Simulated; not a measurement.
# CdGeAs₂ seen along its three axes

CdGeAs₂, tetragonal, space group P4̄m2 (No. 115); a = 4.068 Å and c = 6.071 Å. This is the relaxed structure, by PBEsol.

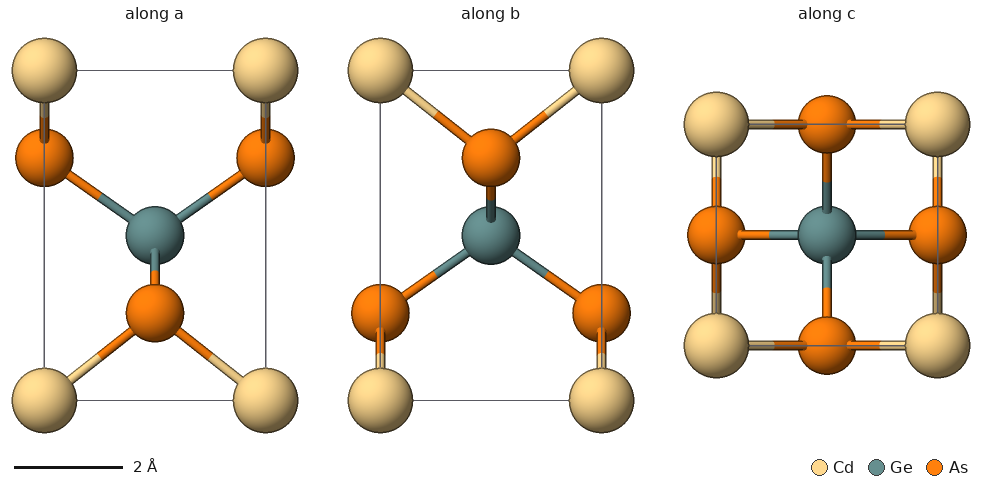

Down c the outline of the cell is a square, 4.07 Å on a side. The other two views show the cell's height c = 6.07 Å.

Atoms that lie behind one another merge in such a view: the 13 balls drawn show at 8 places down a, 8 places down b and 9 places down c.

The structure was constructed for the calculation and doesn't come from an experiment.

Measured cost: 36 s on 2 threads of AMD EPYC 9R45 (Zen 5), shared host (cell relaxation, PBEsol, CdGeAs2, 4 atoms, k-mesh 10×10×8, cutoff 420 eV).
